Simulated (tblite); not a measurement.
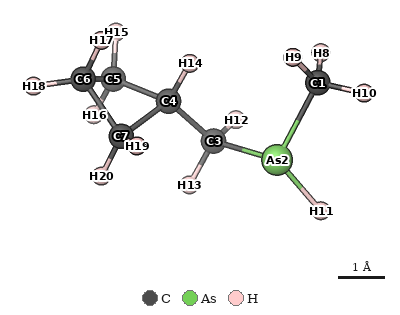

C$_{6}$H$_{13}$As, before the relaxation. Style: ball-and-stick. Shown at a tilt.

The calculation used tblite 0.8.0, GFN2-xTB geometry optimisation, gas phase.

```xyz
20

C     2.9215    0.2008    0.4032
As    1.7360   -1.3610    0.3904
C     0.3200   -0.9811   -0.9247
C    -0.4493    0.1770   -0.3466
C    -1.6261    0.7108   -1.1152
C    -2.1608    1.0930    0.2662
C    -1.5203   -0.2236    0.6817
H     3.0139    0.6458   -0.6273
H     2.5377    0.9901    1.0967
H     3.9131   -0.1272    0.7453
H     2.4626   -2.6967    0.1129
H     0.8059   -0.7824   -1.8851
H    -0.3745   -1.8674   -0.9481
H     0.1881    1.0053   -0.0040
H    -1.4390    1.6124   -1.7348
H    -2.2265   -0.0993   -1.5680
H    -1.5818    1.9602    0.6420
H    -3.2557    1.1339    0.3453
H    -1.1323   -0.2833    1.7115
H    -2.1377   -1.0965    0.3458
```

Question: Predict the outcome.

Answer: The energy falls by 36.9 kcal/mol in 106 geometry steps. The largest move after the best rigid fit is that of H17, 1.09 Å. Largest moves by element: H 1.09 Å, C 0.45 Å, As 0.29 Å. Near-neighbour distances that change, for instance: C4–C5 1.504 → 1.542 Å, C1–H8 1.126 → 1.089 Å, As2–H11 1.546 → 1.510 Å, C1–H9 1.119 → 1.090 Å. Bond angles that change, for instance: C1–As2–H11 113.9° → 94.2°, C3–As2–H11 112.6° → 93.3°, C1–As2–C3 106.6° → 97.3°. Among other motions, torsion angles change about C4–C7 by about 30°, C5–C6 by about 25°, C6–C7 by about 25°.

Step by step:

```json
{"step": "0", "E − E(0), kcal/mol": "0.00"}
{"step": "1", "E − E(0), kcal/mol": "-9.60"}
{"step": "2", "E − E(0), kcal/mol": "-18.68"}
{"step": "3", "E − E(0), kcal/mol": "-22.08"}
{"step": "4", "E − E(0), kcal/mol": "-23.95"}
{"step": "5", "E − E(0), kcal/mol": "-25.45"}
{"step": "6", "E − E(0), kcal/mol": "-27.06"}
{"step": "7", "E − E(0), kcal/mol": "-28.29"}
{"step": "8", "E − E(0), kcal/mol": "-29.24"}
{"step": "9", "E − E(0), kcal/mol": "-29.97"}
{"step": "10", "E − E(0), kcal/mol": "-30.63"}
{"step": "15", "E − E(0), kcal/mol": "-32.72"}
{"step": "20", "E − E(0), kcal/mol": "-33.64"}
{"step": "25", "E − E(0), kcal/mol": "-34.94"}
{"step": "30", "E − E(0), kcal/mol": "-35.66"}
{"step": "35", "E − E(0), kcal/mol": "-35.96"}
{"step": "40", "E − E(0), kcal/mol": "-36.13"}
{"step": "45", "E − E(0), kcal/mol": "-36.33"}
{"step": "50", "E − E(0), kcal/mol": "-36.47"}
{"step": "55", "E − E(0), kcal/mol": "-36.56"}
{"step": "61", "E − E(0), kcal/mol": "-36.66"}
{"step": "66", "E − E(0), kcal/mol": "-36.74"}
{"step": "71", "E − E(0), kcal/mol": "-36.81"}
{"step": "76", "E − E(0), kcal/mol": "-36.87"}
{"step": "81", "E − E(0), kcal/mol": "-36.89"}
{"step": "86", "E − E(0), kcal/mol": "-36.89"}
{"step": "91", "E − E(0), kcal/mol": "-36.90"}
{"step": "96", "E − E(0), kcal/mol": "-36.91"}
{"step": "101", "E − E(0), kcal/mol": "-36.92"}
{"step": "106", "E − E(0), kcal/mol": "-36.93"}
```

Final geometry:

```xyz
20

C     2.9698   -0.1305    0.4234
As    1.5951   -1.5378    0.5710
C     0.3709   -0.8433   -0.8342
C    -0.3980    0.3616   -0.3329
C    -1.6359    0.8020   -1.1400
C    -2.4617    0.8106    0.1550
C    -1.3029    0.1175    0.8874
H     3.1424    0.1498   -0.6145
H     2.6497    0.7528    0.9766
H     3.9084   -0.4734    0.8573
H     2.2965   -2.4767   -0.3819
H     0.9398   -0.5847   -1.7323
H    -0.3315   -1.6389   -1.0996
H     0.2877    1.1973   -0.1687
H    -1.5541    1.7549   -1.6600
H    -1.9639    0.0427   -1.8484
H    -2.6572    1.8151    0.5256
H    -3.3997    0.2597    0.1235
H    -0.9802    0.5775    1.8209
H    -1.4804   -0.9454    1.0589
```

The end point in the same view:

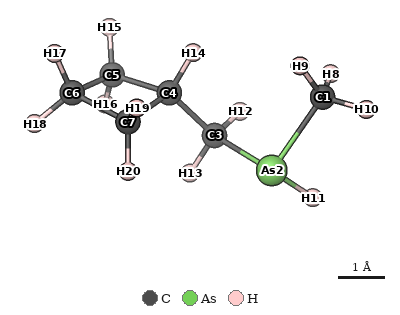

Timing: the GFN2-xTB geometry optimisation behind this (20 atoms in its input) took 0.61 s of wall time on one thread of Arm Neoverse V2, with a peak memory of 0.18 GiB. The host was shared with other jobs, which can slow a run.
